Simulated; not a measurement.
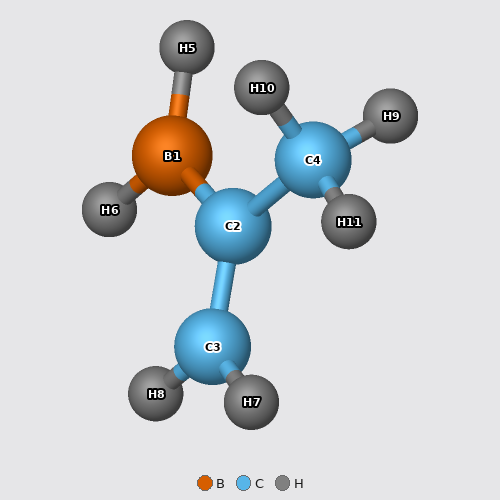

The system is C₃H₇B, SMILES BC(=C)C; the picture shows the reference structure. 
- Coordinates scanned: (1) dihedral H5–B1–C2–C4; (2) dihedral C4–C2–C3–H7.
- Nothing is relaxed (all other coordinates rigid).
- Grid: 12 × 12 points.
- All energies are given in kJ/mol relative to the lowest grid point.
- Energies and slopes of some neighbouring points disagree (a jump in structure or state, or too coarse a mesh). The dihedral twists a double bond; near 90° a spin-restricted reference is unreliable.
- The calculation used RHF/def2-TZVP.

Its coordinates:

```xyz
11

B    -0.5446    1.3861    0.5040
C     0.0131   -0.0223    0.1535
C     0.3338   -0.8317    1.1580
C     0.1821   -0.4513   -1.2853
H    -0.8534    2.1609   -0.3489
H    -0.6698    1.7062    1.6443
H     0.7260   -1.8235    1.0010
H     0.2132   -0.5254    2.1808
H    -0.7676   -0.4202   -1.8102
H     0.8529    0.2208   -1.8112
H     0.5797   -1.4565   -1.3655
```

Range: dihedral H5–B1–C2–C4 from −180 to 150°; dihedral C4–C2–C3–H7 from −180 to 150°.

### Predict the map.

The lowest grid point is at dihedral H5–B1–C2–C4 = 0°, dihedral C4–C2–C3–H7 = 0°. Some other grid points that lie below all their computed neighbours, which need not make them true minima: dihedral H5–B1–C2–C4 = −180°, dihedral C4–C2–C3–H7 = 0° (0.25 kJ/mol higher); dihedral H5–B1–C2–C4 = 0°, dihedral C4–C2–C3–H7 = −180° (0.26 kJ/mol higher); dihedral H5–B1–C2–C4 = −180°, dihedral C4–C2–C3–H7 = −180° (0.5 kJ/mol higher). The highest grid point, dihedral H5–B1–C2–C4 = −90°, dihedral C4–C2–C3–H7 = −90°, lies 435 kJ/mol above the lowest.

| dihedral C4–C2–C3–H7 ↓, dihedral H5–B1–C2–C4 → | −180 | −150 | −120 | −90 | −60 | −30 | 0 | 30 | 60 | 90 | 120 | 150 |
| --- | --- | --- | --- | --- | --- | --- | --- | --- | --- | --- | --- | --- |
| 150 | 49 | 42 | 55 | 76 | 85 | 70 | 49 | 42 | 55 | 77 | 85 | 70 |
| 120 | 188 | 171 | 184 | 218 | 244 | 225 | 188 | 171 | 185 | 220 | 245 | 226 |
| 90 | 384 | 374 | 394 | 435 | 396 | 375 | 385 | 375 | 396 | 435 | 394 | 374 |
| 60 | 188 | 226 | 245 | 219 | 185 | 171 | 188 | 225 | 244 | 218 | 183 | 170 |
| 30 | 49 | 70 | 85 | 77 | 55 | 42 | 49 | 70 | 85 | 76 | 55 | 42 |
| 0 | 0 | 7 | 21 | 29 | 21 | 7 | 0 | 7 | 21 | 29 | 21 | 7 |
| −30 | 49 | 42 | 55 | 76 | 85 | 70 | 49 | 42 | 55 | 77 | 85 | 70 |
| −60 | 188 | 170 | 183 | 218 | 244 | 225 | 188 | 171 | 185 | 220 | 245 | 226 |
| −90 | 384 | 374 | 394 | 435 | 396 | 375 | 385 | 375 | 396 | 435 | 394 | 374 |
| −120 | 188 | 226 | 245 | 219 | 185 | 171 | 188 | 225 | 244 | 218 | 183 | 170 |
| −150 | 49 | 70 | 85 | 77 | 55 | 42 | 49 | 70 | 85 | 76 | 55 | 42 |
| −180 | 1 | 7 | 21 | 29 | 21 | 7 | 0 | 7 | 21 | 29 | 21 | 7 |

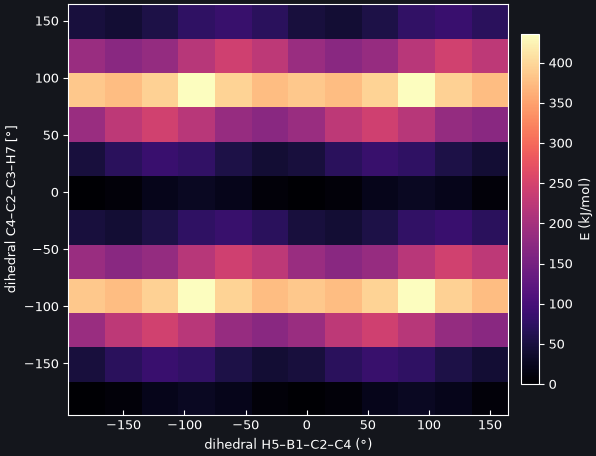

The picture shows one coloured cell a grid point.

Each point was launched as `dft run input.yaml --threads 1 --pin off --max-ram 2560MiB --backend cpu --events-out ev --progress --plain --runs-dir out`. The whole map (144 points run) took 12 min on 1 thread of Arm Neoverse V1, on a shared host.
